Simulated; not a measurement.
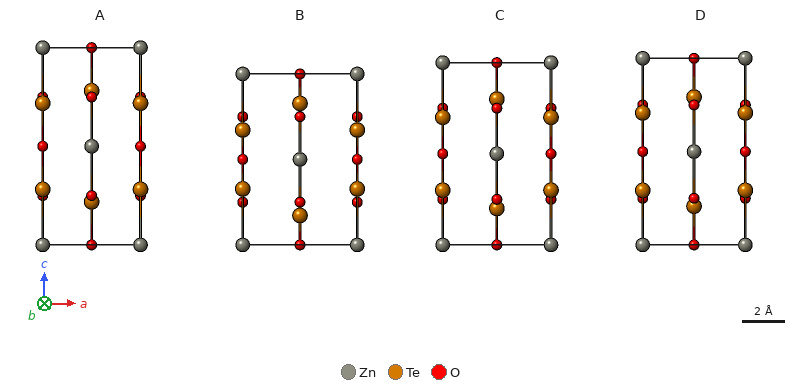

4 geometries from one relaxation of crystalline ZnTe$_{2}$O$_{3}$ (a generated structure, set up in I4/mmm) (coarse preliminary run), in shuffled order. Style: ball-and-stick. Shown: the conventional cell (2 times the calculation's cell), along the b axis. Lengths and directions refer to the drawn axes.

Method: DFT PBE, scalar-relativistic, plane waves, PAW. Settings: plane-wave cutoff 420 eV; k-point mesh 4 × 4 × 4; occupations gaussian; smearing width 0.1 eV; no spin polarisation; cell and atoms relaxed; force threshold 0.04 eV/Å; at most 70 steps.

**Order the frames from highest to lowest energy.**

B, C, D, A. They are steps 0, 2, 3, 10, at +3282 meV per atom, +504 meV per atom, +164 meV per atom relative to the last. The largest moves relative to the cell, 0.44 Å, are those of Te atoms. O and Zn stay in place. The volume changes by −15.9 %, with a = b 5.573 → 4.758 Å (−14.6 %), c 8.319 → 9.598 Å (+15.4 %). Near-neighbour distances that change, for instance: Te–Te 2.865 → 4.191 Å, Te–Te 4.148 → 3.419 Å, O–Te 1.432 → 2.095 Å, O–Te 2.861 → 2.398 Å. The space group stays I4/mmm (No. 139). The energy falls by 3282 meV per atom in 8 accepted moves (10 points after the start). Largest force component: 49 eV/Å at the start, under 0.0001 eV/Å at the end. The pressure goes from 50.08 to 0.10 GPa. The SCF was repeated twice at an unchanged geometry on a basis and grid sized afresh for the cell, which shifted the energy by 8.7 meV per atom at most. Cost: 54 s on 1 thread of Arm Neoverse V1, on a shared host, peak memory 0.42 GiB.
